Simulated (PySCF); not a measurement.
# C3H4FGa: NMR shifts at several levels of theory, part 2 of 2

PySCF 2.14.0. Atoms count from 0. The steps go on from the part before.

### 9 Shielding tensors: wB97X-D/pcSseg-2

Job settings and geometry (Å):

```
{"job": {"kind": "nmr", "xc": "wB97X-D", "basis": "pcSseg-2", "pop": false}, "charge": 0, "multiplicity": 1}
C     -1.984007    -0.382912    -0.255156
C     -0.576180    -0.080643    -0.081621
C      0.611626     0.165548     0.064383
Ga     2.448860     0.560862     0.277658
F      3.448816    -0.785006     0.800707
H     -2.402500     0.160612    -1.116420
H     -2.557626    -0.091935     0.638773
H     -2.138695    -1.460378    -0.420553
H      3.206483     1.895998     0.059566
```

Method: GIAO wB97X-D/pcSseg-2 NMR shielding, non-relativistic, gas phase.

Output:

```text
coarse grid: 38144 points
cycle   1  E = -2141.3734841051  dE = -1.613e-01  |g| = 1.271e+00  |ddm| = 2.515e+00
cycle   2  E = -2141.2510069909  dE =  1.225e-01  |g| = 1.714e+00  |ddm| = 1.486e+00
cycle   3  E = -2141.5303049992  dE = -2.793e-01  |g| = 1.097e-01  |ddm| = 7.492e-01
cycle   4  E = -2141.5319417684  dE = -1.637e-03  |g| = 6.307e-02  |ddm| = 1.477e-01
cycle   5  E = -2141.5325192438  dE = -5.775e-04  |g| = 1.275e-02  |ddm| = 8.096e-02
cycle   6  E = -2141.5325482411  dE = -2.900e-05  |g| = 4.543e-03  |ddm| = 3.268e-02
cycle   7  E = -2141.5325537879  dE = -5.547e-06  |g| = 2.393e-03  |ddm| = 1.258e-02
final grid: 80008 points
cycle   8  E = -2141.5326483607  dE = -1.087e-06  |g| = 3.439e-03  |ddm| = 1.006e-02
cycle   9  E = -2141.5326450255  dE =  3.335e-06  |g| = 5.223e-03  |ddm| = 7.980e-03
cycle  10  E = -2141.5326509085  dE = -5.883e-06  |g| = 1.539e-04  |ddm| = 4.781e-03
cycle  11  E = -2141.5326509175  dE = -9.084e-09  |g| = 9.301e-05  |ddm| = 2.614e-04
cycle  12  E = -2141.5326509209  dE = -3.333e-09  |g| = 3.648e-05  |ddm| = 1.096e-04
cycle  13  E = -2141.5326509218  dE = -8.758e-10  |g| = 1.532e-05  |ddm| = 5.981e-05
converged SCF energy = -2141.5326509218

GIAO shielding tensors (ppm)
atom      isotropic    diamagn.    paramagn.     s11        s22        s33       span
  0 C      179.234     241.443     -62.209    170.494    170.770    196.438     25.945
  1 C       66.737     260.376    -193.639    -40.234    -31.326    271.772    312.006
  2 C       94.190     261.427    -167.237      6.217      6.406    269.946    263.729
  3 Ga    1426.097    2640.783   -1214.686   1279.867   1292.029   1706.395    426.528
  4 F      307.580     469.520    -161.940    143.602    339.386    439.751    296.149
  5 H       29.484      27.892       1.592     24.683     27.712     36.056     11.373
  6 H       29.475      27.906       1.569     24.768     27.657     36.000     11.232
  7 H       29.458      27.990       1.468     24.571     27.741     36.063     11.492
  8 H       26.103      27.576      -1.473     19.952     20.526     37.831     17.880
```

Run time: 74 s. Hardware: 1 thread of Arm Neoverse N1, shared host; peak memory 1.1 GiB.

Key values: δ C1 117.7, C2 90.2, C0 5.2, Ga3 286, H8 5.25, H5 1.88 ppm (means over like atoms).

### 10 NMR shieldings: LC-wPBE/pcSseg-2

Same as in step 9 but for these lines:

```diff
@@ -1,2 +1,2 @@
-{"job": {"kind": "nmr", "xc": "wB97X-D", "basis": "pcSseg-2", "pop": false}, "charge": 0, "multiplicity": 1}
+{"job": {"kind": "nmr", "xc": "LC-wPBE", "basis": "pcSseg-2", "pop": false}, "charge": 0, "multiplicity": 1}
 C     -1.984007    -0.382912    -0.255156
```

Method: GIAO LC-wPBE/pcSseg-2 NMR shielding, non-relativistic, gas phase.

Output:

```text
coarse grid: 38144 points
cycle   1  E = -2140.9849182970  dE = -1.447e-01  |g| = 1.368e+00  |ddm| = 2.534e+00
cycle   2  E = -2140.8940985824  dE =  9.082e-02  |g| = 1.761e+00  |ddm| = 1.312e+00
cycle   3  E = -2141.1526392787  dE = -2.585e-01  |g| = 9.050e-02  |ddm| = 6.556e-01
cycle   4  E = -2141.1538922277  dE = -1.253e-03  |g| = 4.307e-02  |ddm| = 1.317e-01
cycle   5  E = -2141.1542357409  dE = -3.435e-04  |g| = 1.464e-02  |ddm| = 7.587e-02
cycle   6  E = -2141.1542788589  dE = -4.312e-05  |g| = 4.325e-03  |ddm| = 3.047e-02
cycle   7  E = -2141.1542848028  dE = -5.944e-06  |g| = 1.250e-03  |ddm| = 1.066e-02
final grid: 80008 points
cycle   8  E = -2141.1542220469  dE = -3.564e-07  |g| = 1.490e-03  |ddm| = 3.432e-03
cycle   9  E = -2141.1542219027  dE =  1.442e-07  |g| = 1.919e-03  |ddm| = 3.279e-03
cycle  10  E = -2141.1542225446  dE = -6.419e-07  |g| = 1.235e-04  |ddm| = 1.823e-03
cycle  11  E = -2141.1542225536  dE = -8.940e-09  |g| = 7.967e-05  |ddm| = 1.517e-04
cycle  12  E = -2141.1542225584  dE = -4.869e-09  |g| = 3.941e-05  |ddm| = 1.396e-04
cycle  13  E = -2141.1542225592  dE = -7.749e-10  |g| = 1.138e-05  |ddm| = 4.939e-05
converged SCF energy = -2141.1542225592

GIAO shielding tensors (ppm)
atom      isotropic    diamagn.    paramagn.     s11        s22        s33       span
  0 C      183.428     239.154     -55.727    175.090    175.388    199.805     24.715
  1 C       66.421     260.441    -194.020    -42.547    -33.583    275.392    317.939
  2 C       95.165     262.094    -166.929      5.428      7.707    272.361    266.933
  3 Ga    1414.834    2640.424   -1225.590   1262.232   1277.880   1704.391    442.159
  4 F      326.736     469.923    -143.187    175.268    349.114    455.825    280.557
  5 H       29.561      27.866       1.695     24.702     27.693     36.289     11.587
  6 H       29.553      27.870       1.683     24.781     27.641     36.237     11.456
  7 H       29.533      27.941       1.592     24.591     27.722     36.285     11.694
  8 H       26.214      27.543      -1.329     20.074     20.625     37.944     17.870
```

Run time: 82 s. Hardware: 1 thread of Arm Neoverse N1, shared host; peak memory 1.1 GiB.

In short: δ C1 121.9, C2 93.1, C0 4.9, Ga3 296, H8 5.10, H5 1.77 ppm (means over like atoms).

### 11 NMR shieldings: PBE0/6-31G

Same as in step 10 but for these lines:

```diff
@@ -1,2 +1,2 @@
-{"job": {"kind": "nmr", "xc": "LC-wPBE", "basis": "pcSseg-2", "pop": false}, "charge": 0, "multiplicity": 1}
+{"job": {"kind": "nmr", "xc": "PBE0", "basis": "6-31G", "pop": true}, "charge": 0, "multiplicity": 1}
 C     -1.984007    -0.382912    -0.255156
```

Method: GIAO PBE0/6-31G NMR shielding, non-relativistic, gas phase.

Output:

```text
coarse grid: 38144 points
cycle   1  E = -2140.4272614217  dE = -7.690e-02  |g| = 7.123e-01  |ddm| = 3.138e+00
cycle   2  E = -2140.1334019751  dE =  2.939e-01  |g| = 1.473e+00  |ddm| = 2.131e+00
cycle   3  E = -2140.5274595324  dE = -3.941e-01  |g| = 1.389e-01  |ddm| = 1.380e+00
cycle   4  E = -2140.5327436899  dE = -5.284e-03  |g| = 4.914e-02  |ddm| = 2.296e-01
cycle   5  E = -2140.5332983285  dE = -5.546e-04  |g| = 1.719e-02  |ddm| = 5.831e-02
cycle   6  E = -2140.5333609207  dE = -6.259e-05  |g| = 6.939e-03  |ddm| = 2.248e-02
cycle   7  E = -2140.5333720116  dE = -1.109e-05  |g| = 1.742e-03  |ddm| = 7.546e-03
cycle   8  E = -2140.5333725218  dE = -5.102e-07  |g| = 2.230e-04  |ddm| = 2.217e-03
final grid: 80008 points
cycle   9  E = -2140.5333588514  dE = -1.076e-08  |g| = 2.560e-04  |ddm| = 8.921e-04
cycle  10  E = -2140.5333588405  dE =  1.091e-08  |g| = 3.703e-04  |ddm| = 6.658e-04
cycle  11  E = -2140.5333588631  dE = -2.264e-08  |g| = 5.090e-05  |ddm| = 3.554e-04
cycle  12  E = -2140.5333588635  dE = -4.484e-10  |g| = 1.110e-05  |ddm| = 6.375e-05
converged SCF energy = -2140.5333588635

GIAO shielding tensors (ppm)
atom      isotropic    diamagn.    paramagn.     s11        s22        s33       span
  0 C      192.556     249.171     -56.616    183.729    183.923    210.015     26.286
  1 C       92.916     264.542    -171.627      1.101      6.025    271.621    270.520
  2 C      115.913     280.841    -164.928     34.473     42.135    271.130    236.657
  3 Ga    1799.120    2624.706    -825.586   1653.135   1787.571   1956.654    303.519
  4 F      262.911     465.997    -203.086     52.286    304.357    432.091    379.805
  5 H       30.697      28.399       2.298     25.970     29.001     37.120     11.151
  6 H       30.695      28.399       2.296     26.054     28.961     37.069     11.015
  7 H       30.654      28.422       2.232     25.850     29.006     37.107     11.257
  8 H       26.376      27.313      -0.938     20.061     20.677     38.389     18.328
```

It took 11 s on 1 thread of Arm Neoverse N1, shared host; peak memory 0.41 GiB.

In short: δ C1 106.6, C2 83.6, C0 7.0, Ga3 243, H8 6.24, H5 1.93 ppm (means over like atoms).

### 12 Run by run: NMR shifts

Shifts (ppm), means over like atoms, with basis size and wall time:

```tsv
run	C1	C2	C0	H8	H5	Ga3	F4	functions	time
PBE0/pcSseg-2	116.5	90.7	5.3	5.24	1.95	275	-131.0	263	55 s
mPW1PW91/pcSseg-2	116.3	90.6	5.6	5.23	1.95	270	-130.5	263	55 s
WP04/pcSseg-2	108.7	85.5	7.7	4.64	1.95	179	-141.1	263	55 s
B97-2/pcSseg-2	113.2	87.8	5.9	5.18	1.97	259	-131.4	263	55 s
BHandHLYP/pcSseg-2	118.3	90.2	4.7	5.00	1.96	244	-134.4	263	55 s
CAM-B3LYP/pcSseg-2	118.2	91.3	4.0	5.28	1.92	292	-121.8	263	79 s
wB97X-D/pcSseg-2	117.7	90.2	5.2	5.25	1.88	286	-121.2	263	74 s
LC-wPBE/pcSseg-2	121.9	93.1	4.9	5.10	1.77	296	-123.1	263	82 s
PBE0/6-31G	106.6	83.6	7.0	6.24	1.93	243	-85.6	71	11 s
```

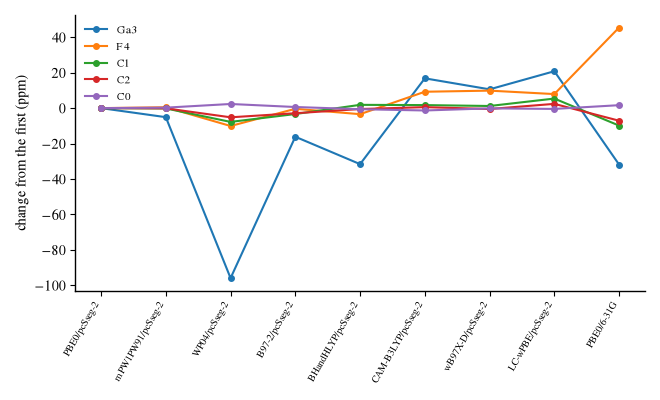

How five of the tabulated atoms move from run to run.

### 13 Summary of results

What follows sums up all 2 parts.

| quantity | value |
| --- | --- |
| point group | C1 |
| rotational constants (main isotopes) | 12.78, 1.26, 1.16 GHz |
| ¹³C shifts against TMS (PBE0/pcSseg-2) | 116.5, 90.7, 5.3 ppm |
| ¹H shifts against TMS (PBE0/pcSseg-2, means over atoms taken as alike) | 5.24, 1.95 ppm |
| ⁷¹Ga shifts against GaH4- (PBE0/pcSseg-2) | 275 ppm |
| ¹⁹F shifts against CFCl3 (PBE0/pcSseg-2) | -131.0 ppm |
| range of the shift of Ga3 | 179 to 296 ppm |

In words: Single values in the summary come from the first run of each kind that ended normally (PBE0/pcSseg-2), which need not be the best level. Relaxing lowered the energy by 0.207 eV in 8 steps; the close pair that moved most is C2–Ga3, from 1.996 to 1.891 Å. At PBE0/pcSseg-2: The largest span, 435 ppm, is at Ga3, where the paramagnetic term is -1198 ppm. Across the 9 runs the shift of Ga3 moves most, between 179 (WP04/pcSseg-2) and 296 ppm (LC-wPBE/pcSseg-2). Part of that comes from the computed reference. Spin-orbit coupling is left out, which matters for shieldings and couplings at and beside the heavy atoms.
